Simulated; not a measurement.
System: WS₂, space group P6_3/mmc (No. 194) (cell built by us, not taken from a database).

Structure:
```
CELL_PARAMETERS angstrom
3.16995 0.00000 0.00000
-1.58497 2.74525 0.00000
0.00000 0.00000 12.74089
ATOMIC_POSITIONS crystal
W 0.33333 0.66667 0.25000
W 0.66667 0.33333 0.75000
S 0.66667 0.33333 0.37279
S 0.66667 0.33333 0.12721
S 0.33333 0.66667 0.87279
S 0.33333 0.66667 0.62721
```

Method: Born effective charges by linear response at the zone centre, in units of the proton charge, Cartesian axes of the given cell; DFT, r2SCAN, plane waves, PAW. Level: r2SCAN, no spin polarisation.

| setting | value |
| --- | --- |
| periodic directions | 3 |
| potentials | PAW |
| wave cutoff | 500 eV |
| k mesh | 9×9×2 |

Describe the result: the mean Born effective charge of each atom. The cases: W 1; W 2; S 1; S 2; S 3; S 4.

W 1 and W 2 share the largest size, 0.37 e, and the charges add up to 0.00 e. The diagonal components of each atom differ by at most 0.12 e.

```csv
atom,mean Born effective charge (e),Born charge xx (e),Born charge zz (e)
W 1,-0.369,-0.411,-0.286
W 2,-0.369,-0.411,-0.286
S 1,0.185,0.206,0.143
S 2,0.185,0.206,0.143
S 3,0.185,0.206,0.143
S 4,0.185,0.206,0.143
```

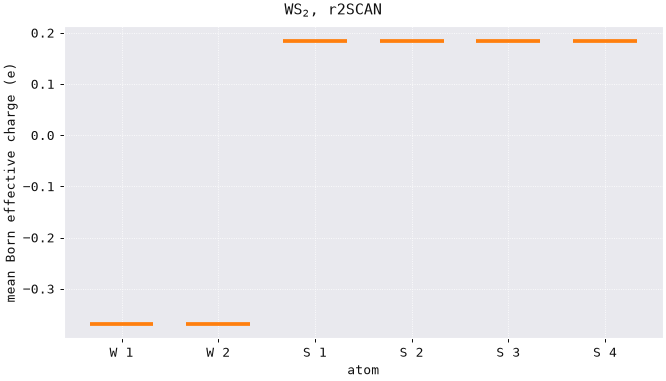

Limits of the calculation: empty bands loosely converged; reference bands not vouched for.

Timing: the run behind this (6 atoms in its input) took 47 s (wall time) on one NVIDIA H100 GPU, with 2 threads of AMD EPYC 7R13 (Zen 3). The host was shared with other jobs. The program was a development build.
